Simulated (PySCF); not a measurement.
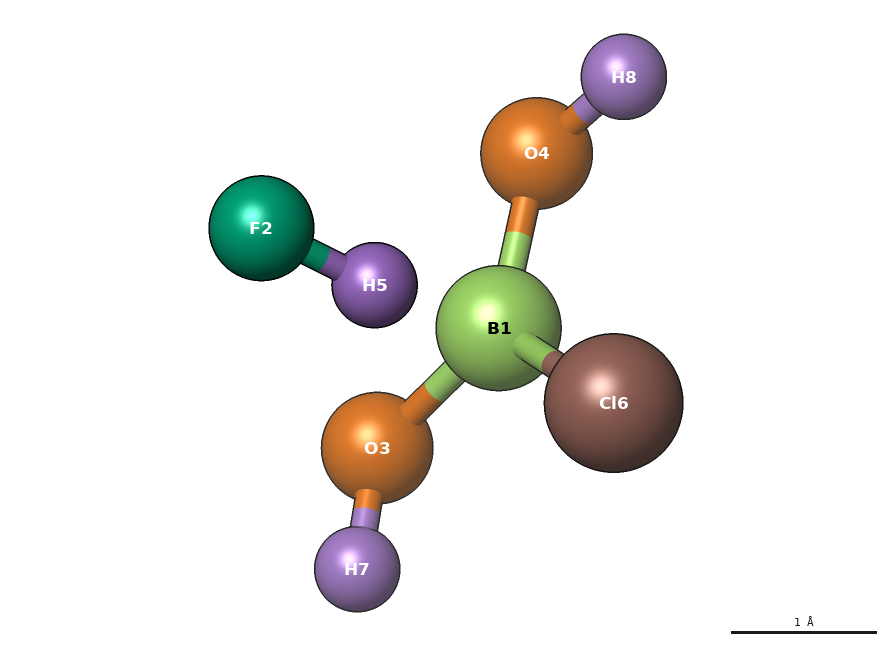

Atoms carry their numbers in the input. The geometry was computed by an optimisation with PBE0-D4/def2-TZVP. No frequency run is at hand to confirm it as a minimum.

Give these bond angles: O3–B1–O4, O3–B1–Cl6, B1–O3–H7.

```
    angle  degrees
 O3–B1–O4    120.1
O3–B1–Cl6    120.0
 B1–O3–H7    114.5
```

The PBE0-D4/def2-TZVP run behind this (8 atoms in its input) took 13 min of wall time on 4 threads of Intel Xeon at 2.5 GHz. The host was shared, so the time is rough.
